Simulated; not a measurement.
# Bands of 1T-SbSBr 3 layers along high-symmetry lines

1T-SbSBr 3 layers, with a = 3.874 Å in the plane. The bands below were computed with PBE and spin–orbit coupling (a plane-wave cutoff of 420 eV and 12 × 12 × 1 k-points). Zero is the top of the valence band.

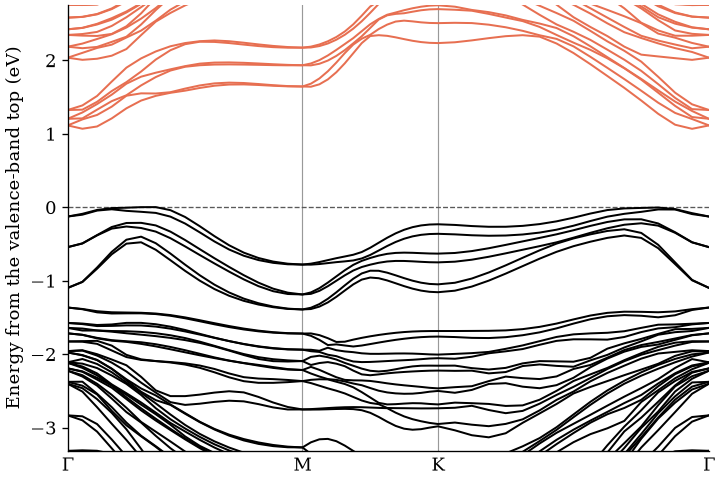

Along this path the valence-band top lies between Γ and M (about 38 % of the way from Γ) and the conduction-band bottom between Γ and K (about 6 % of the way from Γ). That makes an indirect gap of 1.07 eV. Vertical transitions start at 1.14 eV, between Γ and M (about 13 % of the way from Γ). Another maximum, between Γ and K (about 19 % of the way from Γ), lies only 6 meV lower. Another minimum, between Γ and M (about 6 % of the way from Γ), lies only 1 meV higher. PBE as a rule gives too small a gap, so the measured one is probably larger.

| point | highest filled (eV) | lowest empty (eV) | difference (eV) |
| --- | --- | --- | --- |
| Γ | −0.13 | 1.11 | 1.24 |
| M | −0.78 | 1.64 | 2.42 |
| K | −0.23 | 2.23 | 2.47 |

Run time: 72 s on 4 threads of AMD EPYC 9R45 (Zen 5), shared host (SCF and bands, PBE, spin-orbit, SbSBr, 9 atoms, k-mesh 12×12×1, cutoff 420 eV).
